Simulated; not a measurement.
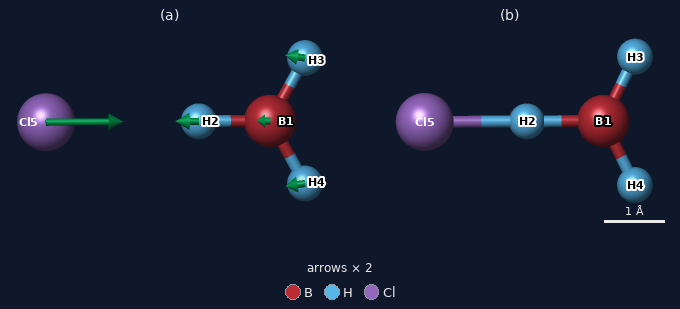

The structure of BH3Cl (multiplicity 2) before (left) and after (right) a relaxation, at one scale. The green arrows give the displacements, 2 times their true length.

Style: ball-and-stick. Shown face on.

The run was meant to prepare an end point of a later path (reaction) calculation, from a guessed geometry; whether the relaxed structure still is that end point isn't judged here.

All numbers below come from UKS PBE0/def2-SVP. (collinear spin; force threshold 0.03 eV/Å; at most 50 steps)

> What changed between the two?

The atom that moves furthest after the best rigid fit is Cl5 (0.65 Å). Largest moves by element: Cl 0.65 Å, H 0.20 Å, B 0.11 Å. Near-neighbour distances that change, for instance: H2–Cl5 2.566 → 1.717 Å, B1–H2 1.200 → 1.285 Å. Among the angles between lasting bonds that change: H3–B1–H4 121.8° → 127.5°, H2–B1–H3 119.1° → 116.3°. The energy falls by 3.40 kcal/mol in 6 geometry steps. Largest force component: 0.43 eV/Å at the start, 0.027 eV/Å at the end. The run took 26 s on 1 thread of Intel(R) Xeon(R) Platinum 8259CL CPU @ 2.50GHz (Skylake/Cascade Lake), on a shared host, peak memory 0.13 GiB.

Limits of the set-up: the start holds two separate molecules, 2.6 Å apart at their closest, whose relative position is a soft coordinate and is computed without a dispersion correction.
